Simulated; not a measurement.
# A BaO/NaCl heterostructure: alignment and tunnelling, part 4 of 5

Is the second crystal in BaO/NaCl a barrier for electrons, for holes, or both? The lead is BaO rock salt(001) and the layer set into it NaCl rock salt(001), on a common net of side 3.96 Å (+0.0 % and -1.6 % against typed lattice constants near PBE's). Layer spacings come from each crystal relaxed along the normal on that net, and the joins take the mean spacing. The first steps treat the bulk crystals alone. PBEsol has lattice constants of its own, so the true strain differs.

PBEsol DFT, plane waves, PAW files (the session's first sound run).

So far. Step 9 (Transmission through the layer, stack BaO 7 / NaCl 4 …): At the listed wavevectors the lead's channels close after +0.11 eV and open again at +1.93 eV (grid energies). At +2.13 eV, 0.2 eV over the upper of these grid energies, the mean transmission is 9.7e-9, and at -0.09 eV it is 2.2e-7. In the worse lead the potential repeats within 2 meV, which the program lets pass.

## (11) The series together

Times are for 8 threads of AMD EPYC 9R45, shared host. Results by setting:

```csv
no.,barrier thickness (Å),step of the lead's Hamiltonian over a period (meV),time,memory (GiB)
1,2.75,0.8,2.1 s,1.6
2,5.56,1.7,2.9 s,1.9
3,8.36,1.7,2.9 s,2.2
4,11.16,2,3.8 s,2.6
5,13.96,2.4,4.1 s,2.9
```

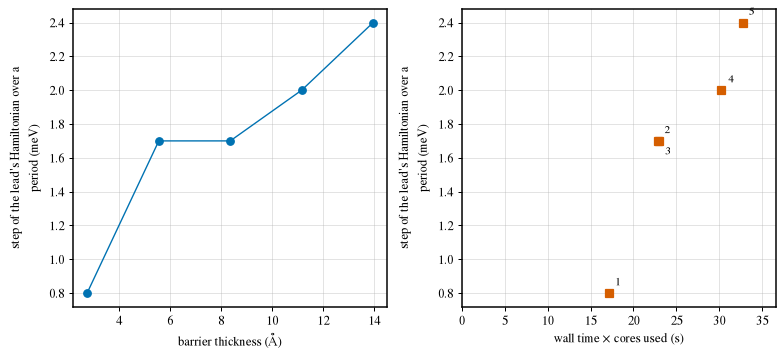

The series as plots; the last panel sets the first result against cost, with the runs numbered as in the table.

The runs together. The transmission, mean over the listed wavevectors by energy, zero at the highest filled level on the SCF mesh:

```csv
energy (eV),2.75,5.56,8.36,11.16,13.96
-1.500,0,0,0,0,0
-1.010,0.427,0.0476,0.00580,6.9e-4,8.3e-5
-0.800,0.472,0.0557,0.00682,8.2e-4,9.8e-5
-0.520,0.365,0.0384,0.00463,5.7e-4,7.1e-5
-0.030,0.0419,7.3e-4,1.2e-5,1.8e-7,3.7e-9
0.530,0,0,0,0,0
1.020,0,0,0,0,0
1.510,0,0,0,0,0
2.000,0.00556,3.2e-5,2.8e-7,2.3e-9,1.9e-11
2.490,0.0482,5.9e-4,8.0e-6,1.1e-7,1.4e-9
2.980,0.106,0.00245,5.6e-5,1.3e-6,2.9e-8
3.470,0.241,0.0576,0.0609,0.316,0.0428
3.610,0.390,0.0859,0.343,0.174,0.189
```

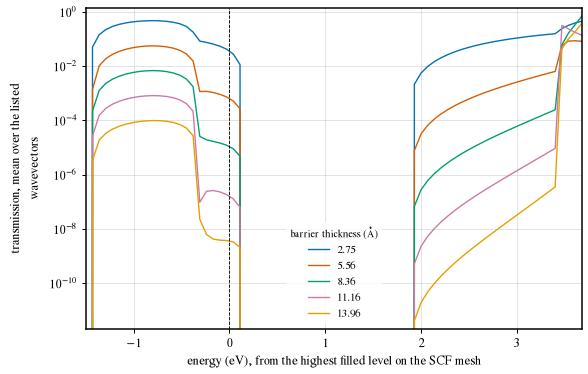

Transmission, mean over the listed wavevectors, plotted against energy.

## (12) Band offsets

This step: Band offsets by the line-up of averaged potentials, PBEsol DFT, plane waves, PAW files.

The middles of both crystals in the thickest stack are taken as bulk-like. The averaged potential there ties each bulk run's band edges to one scale.

Contents of align.yaml:

```yaml
offset:
  left: { bulk: { run: BaO.run }, window: [6.115, 11.53], period: 2.7075 }
  right: { bulk: { run: NaCl.run }, window: [22.953, 27.607], period: 2.802 }
  interface: { run: b5.run, axis: 3 }
```

Run with:

```sh
$ dft align-bands align.yaml -- --threads 8 --pin off
```

Numbers of over 12 decimals in the logs are rounded to 6 here.

Log:

```text
valence offset -3.417 eV, conduction offset -0.126 eV (right less left)
  left: levels by pbesol on the potential of pbesol; from 6.12 to 11.53 Å its average varies by 0.0025 eV and climbs by +0.0022; the bulk's density to 0.00 %
  right: levels by pbesol on the potential of pbesol; from 22.95 to 27.61 Å its average varies by 0.0020 eV and climbs by -0.0019; the bulk's density to 0.00 %
  line-up +1.2625 eV
```

Elapsed: 0.04 s, on 8 threads of AMD EPYC 9R45, shared host.

Numbers from this step:

```
valence offset                                 : -3.417 eV
conduction offset                              : -0.1259 eV
step of the mean potential                     : 1.263 eV
climb of the potential across the left window  : 0.002163 eV
climb of the potential across the right window : -0.001899 eV
```

The valence offset is -3.42 eV. Inside the windows the averaged potential varies by 0.0025 eV at most, within the program's limit of 0.03 eV. By hand: the valence edge lies +3.779 eV from the mean potential in the first crystal and -0.900 eV in the second, and the means differ by +1.263 eV across the join, so the offset is (-0.900) − (+3.779) + (+1.263) = -3.417 eV.

## (13) The alignment as a diagram

This step: Band alignment, PBEsol DFT, plane waves, PAW files.

No new run: the edges on one scale.

The band alignment (eV, zero at the valence edge of the left side):

```csv
,conduction bottom,valence top
BaO (PBEsol),1.72,0.00
NaCl (PBEsol),1.59,-3.42
```

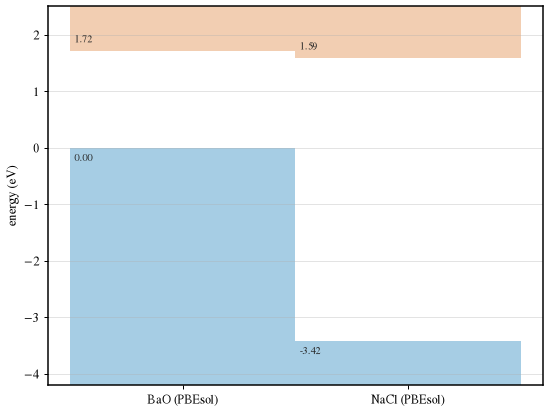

Band alignment. Shaded: valence and conduction bands.

## (14) Relaxing the interfaces

This step: PBEsol DFT, plane waves, PAW files.

The stack is relaxed at a fixed cell, since the spacings at the joins were only estimated. The total length stays as laid. The atoms in the middle of the lead are held.

Contents of input.yaml:

```yaml
crystal:
  lattice:
    - [3.96, 0.0, 0.0]
    - [0.0, 3.96, 0.0]
    - [0.0, 0.0, 32.9621923523]
  atoms:
    - { symbol: O, position: [0.0, 0.0, 0.0] }
    - { symbol: Ba, position: [0.5, 0.5, 0.0] }
    - { symbol: O, position: [0.5, 0.5, 0.0821381563] }
    - { symbol: Ba, position: [0.0, 0.0, 0.0821381563] }
    - { symbol: O, position: [0.0, 0.0, 0.1642763125] }
    - { symbol: Ba, position: [0.5, 0.5, 0.1642763125] }
    - { symbol: O, position: [0.5, 0.5, 0.2464144688] }
    - { symbol: Ba, position: [0.0, 0.0, 0.2464144688] }
    - { symbol: O, position: [0.0, 0.0, 0.3285526251] }
    - { symbol: Ba, position: [0.5, 0.5, 0.3285526251] }
    - { symbol: O, position: [0.5, 0.5, 0.4106907814] }
    - { symbol: Ba, position: [0.0, 0.0, 0.4106907814] }
    - { symbol: O, position: [0.0, 0.0, 0.4928289376] }
    - { symbol: Ba, position: [0.5, 0.5, 0.4928289376] }
    - { symbol: Cl, position: [0.5, 0.5, 0.5764013064] }
    - { symbol: Na, position: [0.0, 0.0, 0.5764013064] }
    - { symbol: Cl, position: [0.0, 0.0, 0.6614078876] }
    - { symbol: Na, position: [0.5, 0.5, 0.6614078876] }
    - { symbol: Cl, position: [0.5, 0.5, 0.7464144688] }
    - { symbol: Na, position: [0.0, 0.0, 0.7464144688] }
    - { symbol: Cl, position: [0.0, 0.0, 0.83142105] }
    - { symbol: Na, position: [0.5, 0.5, 0.83142105] }
    - { symbol: Cl, position: [0.5, 0.5, 0.9164276313] }
    - { symbol: Na, position: [0.0, 0.0, 0.9164276313] }
kpoints:
  mp_grid: { grid: [6, 6, 1] }
scf:
  occupations: { method: fixed }
  max_iter: 120
hamiltonian:
  xc: pbesol
relax:
  f_tol: 0.03
  max_steps: 40
  constraints: [{ sites: [2, 3, 4, 5, 6, 7, 8, 9, 10, 11] }]
output:
  forces: true
```

Run with:

```sh
$ dft run input.yaml --threads 8 --pin off --max-ram 20480MiB --backend cpu --events-out ev --progress --plain --runs-dir out
```

Log:

```text
[...]
Crystal: 24 atoms, lattice volume = 516.900 Å³
Basis set: ecut = 420 eV, 10191 PW (Γ), exchange–correlation on 54×54×450 points (8 copies of the dense FFT grid, shifted against one another)
Bands: 120, of which v1, the nominal top of the filled ones, is band 96 counted from 1 (95 counted from 0)
Symmetry: 16 space group operations
[...]
k-points: 10 of 36
[...]
SCF iter   1: F=—  HF=-57683.230523 eV  |F-HF|=—  |Δ(HF+E_count)|=         —  Δρ=1.12e-2  dr2=7.34e-1  ethr=1.77e-3  ⟨swp⟩=6.5  Hψ=4265  notcnv=0  defer=210
[...]
SCF iter   7: F=-57683.069552 eV  HF=-57683.069554 eV  |F-HF|=1.86e-6  |Δ(HF+E_count)|=   1.79e-5  Δρ=2.47e-5  dr2=4.07e-6  ethr=1.17e-8  ⟨swp⟩=5.0  Hψ=4250  notcnv=0
SCF 1 converged in 7 iterations: F = -57683.069552 eV  dr2 = 4.07e-6
[...]
relax step   1: F+E_penalty+E_count = -57683.06955188 eV  Δ(F+E_penalty+E_count) = +0.000e0 eV  max|allowed force component| = 1.793e0 eV/Å  Δτ_max = 0.0000 Å  (7 SCF iters, dr2 threshold 2.25e-5 eV, accepted)
[...]
SCF iter   7: F=-57683.307502 eV  HF=-57683.307501 eV  |F-HF|=7.25e-7  |Δ(HF+E_count)|=   3.17e-6  Δρ=3.42e-5  dr2=8.08e-6  ethr=5.02e-8  ⟨swp⟩=4.1  Hψ=3294  notcnv=0
SCF 2 converged in 7 iterations: F = -57683.307502 eV  dr2 = 8.08e-6
relax step   2: F+E_penalty+E_count = -57683.30750202 eV  Δ(F+E_penalty+E_count) = -2.380e-1 eV  max|allowed force component| = 1.444e0 eV/Å  Δτ_max = 0.1950 Å  (7 SCF iters, dr2 threshold 1.00e-4 eV, accepted)
SCF iter   1: F=—  HF=-57683.680581 eV  |F-HF|=—  |Δ(HF+E_count)|=         —  Δρ=7.45e-3  dr2=4.69e-1  ethr=1.25e-3  ⟨swp⟩=5.1  Hψ=2863  notcnv=0  defer=207
[...]
SCF iter   7: F=-57683.527635 eV  HF=-57683.527637 eV  |F-HF|=2.21e-6  |Δ(HF+E_count)|=   1.45e-5  Δρ=2.93e-5  dr2=4.91e-6  ethr=4.71e-8  ⟨swp⟩=4.0  Hψ=3140  notcnv=0
SCF 3 converged in 7 iterations: F = -57683.527635 eV  dr2 = 4.91e-6
relax step   3: F+E_penalty+E_count = -57683.52763455 eV  Δ(F+E_penalty+E_count) = -2.201e-1 eV  max|allowed force component| = 1.389e-1 eV/Å  Δτ_max = 0.1132 Å  (7 SCF iters, dr2 threshold 1.00e-4 eV, accepted)
[...]
relax step   4: F+E_penalty+E_count = -57683.53538493 eV  Δ(F+E_penalty+E_count) = -7.750e-3 eV  max|allowed force component| = 2.742e-2 eV/Å  Δτ_max = 0.0273 Å  (6 SCF iters, dr2 threshold 1.21e-6 eV, accepted)
[...]
SCF iter   3: F=-57683.535386 eV  HF=-57683.535385 eV  |F-HF|=1.69e-8  |Δ(HF+E_count)|=   2.33e-8  Δρ=3.28e-6  dr2=7.52e-8  ethr=5.21e-11  ⟨swp⟩=3.0  Hψ=4650  notcnv=0
SCF 5 converged in 3 iterations: F = -57683.535386 eV  dr2 = 7.52e-8
relax step   5: F+E_penalty+E_count = -57683.53538551 eV  Δ(F+E_penalty+E_count) = -5.878e-7 eV  max|allowed force component| = 2.736e-2 eV/Å  Δτ_max = 0.0000 Å  (3 SCF iters, accepted)
SCF converged after 3 iterations
Free energy (F): -57683.535386 eV
[...]
Internal energy: -57683.535386 eV  (E = F + TS)
E sigma→0 (E₀):  -57683.535386 eV
Fermi energy:    6.207491 eV
[...]
--- Forces (eV/Å), atoms counted from 1 ---
  atom   1  O      0.00000000     0.00000000     0.01729250
  atom   2  Ba     0.00000000     0.00000000    -0.02735567
  atom   3  O      0.00000000     0.00000000    -0.02107931
  atom   4  Ba     0.00000000     0.00000000     0.07946259
  atom   5  O      0.00000000     0.00000000     0.04409710
  atom   6  Ba     0.00000000     0.00000000     0.01702602
  atom   7  O      0.00000000     0.00000000     0.00000000
  atom   8  Ba    -0.00000000    -0.00000000     0.00000000
  atom   9  O      0.00000000     0.00000000    -0.04409710
  atom  10  Ba     0.00000000     0.00000000    -0.01702602
  atom  11  O      0.00000000     0.00000000     0.02107931
  atom  12  Ba     0.00000000     0.00000000    -0.07946259
  atom  13  O      0.00000000     0.00000000    -0.01729250
  atom  14  Ba     0.00000000     0.00000000     0.02735567
  atom  15  Cl     0.00000000     0.00000000     0.01424007
  atom  16  Na     0.00000000     0.00000000     0.00911815
  atom  17  Cl     0.00000000     0.00000000    -0.00135299
  atom  18  Na     0.00000000     0.00000000    -0.01833119
  atom  19  Cl     0.00000000    -0.00000000     0.00000000
  atom  20  Na     0.00000000    -0.00000000     0.00000000
  atom  21  Cl     0.00000000     0.00000000     0.00135299
  atom  22  Na     0.00000000     0.00000000     0.01833119
  atom  23  Cl     0.00000000     0.00000000    -0.01424007
  atom  24  Na     0.00000000     0.00000000    -0.00911815
  max |Σ_I F_I| component: 1.73e-18 eV/Å
--- Relaxed structure (5 steps of the walk, 5 accepted, 0 SCFs on fresh bases) ---
  F+E_penalty+E_count = -57683.53538551 eV   max|allowed force component| = 2.736e-2 eV/Å
  atoms:
    - { symbol: O, position: [0, 0, 0.00216229] }
    - { symbol: Ba, position: [0.500000, 0.500000, 0.00245125] }
    - { symbol: O, position: [0.500000, 0.500000, 0.082138] }
    - { symbol: Ba, position: [0.0, 0.0, 0.082138] }
    - { symbol: O, position: [0.0, 0.0, 0.164276] }
    - { symbol: Ba, position: [0.500000, 0.500000, 0.164276] }
    - { symbol: O, position: [0.500000, 0.500000, 0.246414] }
    - { symbol: Ba, position: [0.0, 0.0, 0.246414] }
    - { symbol: O, position: [0.0, 0.0, 0.328553] }
    - { symbol: Ba, position: [0.500000, 0.500000, 0.328553] }
    - { symbol: O, position: [0.500000, 0.500000, 0.410691] }
    - { symbol: Ba, position: [0.0, 0.0, 0.410691] }
    - { symbol: O, position: [0, 0, 0.490667] }
    - { symbol: Ba, position: [0.500000, 0.500000, 0.490378] }
    - { symbol: Cl, position: [0.500000, 0.500000, 0.581965] }
    - { symbol: Na, position: [0, 0, 0.572274] }
    - { symbol: Cl, position: [0, 0, 0.661616] }
    - { symbol: Na, position: [0.500000, 0.500000, 0.664192] }
    - { symbol: Cl, position: [0.500000, 0.500000, 0.746414] }
    - { symbol: Na, position: [0, 0, 0.746414] }
    - { symbol: Cl, position: [0, 0, 0.831213] }
    - { symbol: Na, position: [0.500000, 0.500000, 0.828637] }
    - { symbol: Cl, position: [0.500000, 0.500000, 0.910864] }
    - { symbol: Na, position: [0, 0, 0.920555] }
```

The job ended after 6.9 s (8 threads; peak memory 2.9 GiB; 50 s of CPU time).

Step by step:

```csv
step,energy less that of the first step (eV),largest force component (eV/Å)
1,0.0000,1.7930
2,-0.2380,1.4445
3,-0.4581,0.1389
4,-0.4658,0.0274
5,-0.4658,0.0274
```

The run keeps the 16 symmetry operations that it works with, so distortions that break them were not tested.

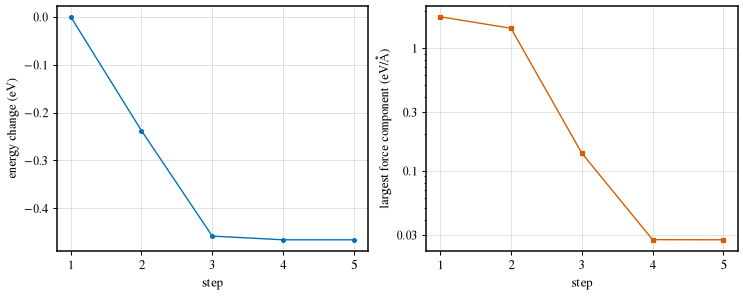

Energy and largest force along the relaxation.

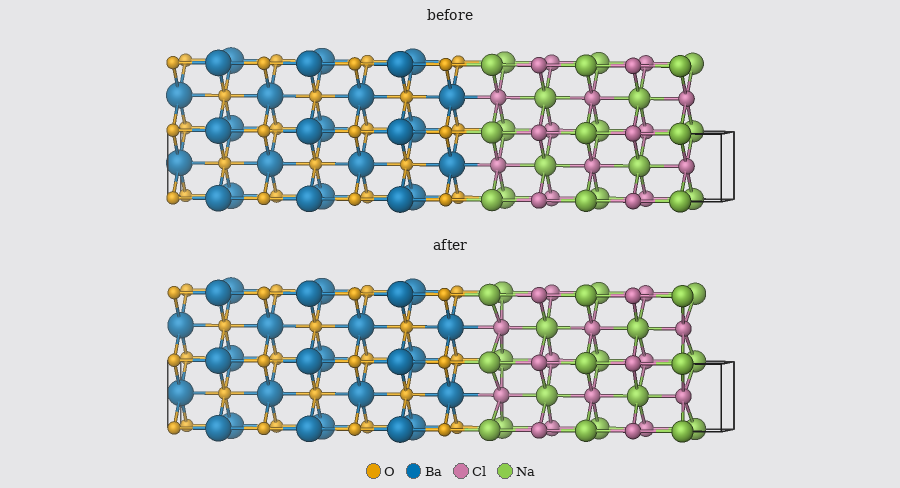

The structure before and after the relaxation, drawn at the same scale.

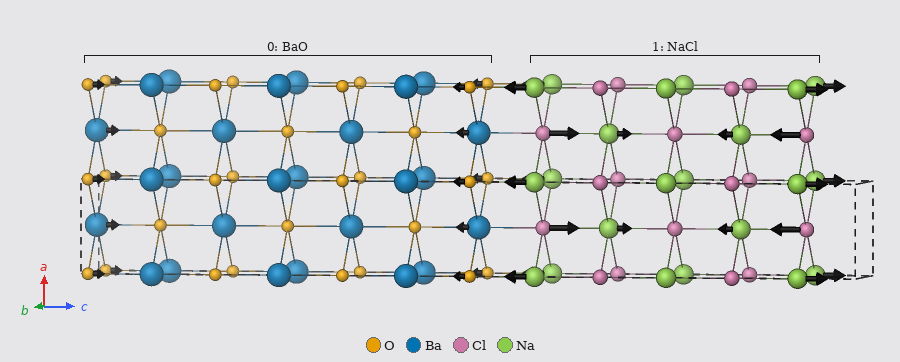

Displacements in the relaxation, exaggerated; the longest in the cell stands for 0.18 Å. 2×1×1 cells are drawn. Some periodic images of atoms are drawn too.

The atoms that moved most (Å):

```csv
atom,dx,dy,dz,length
Cl23,0.000,0.000,-0.183,0.183
Cl15,0.000,0.000,0.183,0.183
Na16,0.000,0.000,-0.136,0.136
Na24,0.000,0.000,0.136,0.136
Na18,0.000,0.000,0.092,0.092
Na22,0.000,0.000,-0.092,0.092
Ba2,0.000,0.000,0.081,0.081
Ba14,0.000,0.000,-0.081,0.081
```

The relaxed structure:

```cif
data_structure
_symmetry_space_group_name_H-M 'P 1'
_symmetry_Int_Tables_number 1
_cell_length_a 3.9600
_cell_length_b 3.9600
_cell_length_c 32.9622
_cell_angle_alpha 90.000
_cell_angle_beta 90.000
_cell_angle_gamma 90.000
_cell_volume 516.90
loop_
_atom_site_label
_atom_site_type_symbol
_atom_site_fract_x
_atom_site_fract_y
_atom_site_fract_z
_atom_site_occupancy
O1 O 0.00000 0.00000 0.00216 1
Ba2 Ba 0.50000 0.50000 0.00245 1
O3 O 0.50000 0.50000 0.08214 1
Ba4 Ba 0.00000 0.00000 0.08214 1
O5 O 0.00000 0.00000 0.16428 1
Ba6 Ba 0.50000 0.50000 0.16428 1
O7 O 0.50000 0.50000 0.24641 1
Ba8 Ba 0.00000 0.00000 0.24641 1
O9 O 0.00000 0.00000 0.32855 1
Ba10 Ba 0.50000 0.50000 0.32855 1
O11 O 0.50000 0.50000 0.41069 1
Ba12 Ba 0.00000 0.00000 0.41069 1
O13 O 0.00000 0.00000 0.49067 1
Ba14 Ba 0.50000 0.50000 0.49038 1
Cl15 Cl 0.50000 0.50000 0.58197 1
Na16 Na 0.00000 0.00000 0.57227 1
Cl17 Cl 0.00000 0.00000 0.66162 1
Na18 Na 0.50000 0.50000 0.66419 1
Cl19 Cl 0.50000 0.50000 0.74641 1
Na20 Na 0.00000 0.00000 0.74641 1
Cl21 Cl 0.00000 0.00000 0.83121 1
Na22 Na 0.50000 0.50000 0.82864 1
Cl23 Cl 0.50000 0.50000 0.91086 1
Na24 Na 0.00000 0.00000 0.92055 1
```

This step gave:

```
free energy  : -57683.5354 eV
Fermi energy : 6.207 eV
```

The largest force component on a free atom ends at 0.027 eV/Å.

(Part 4 of 5 ends here.)

[Logs are printed without paths, hosts, clocks, repeated set-up lines and the standing remarks that a program may print on its own settings, such as how far it seeks lower states.]

[Hosts, paths, dates, database ids (printed as entryN), source tags and the programs' standing remarks are cut or masked in the printed files.]
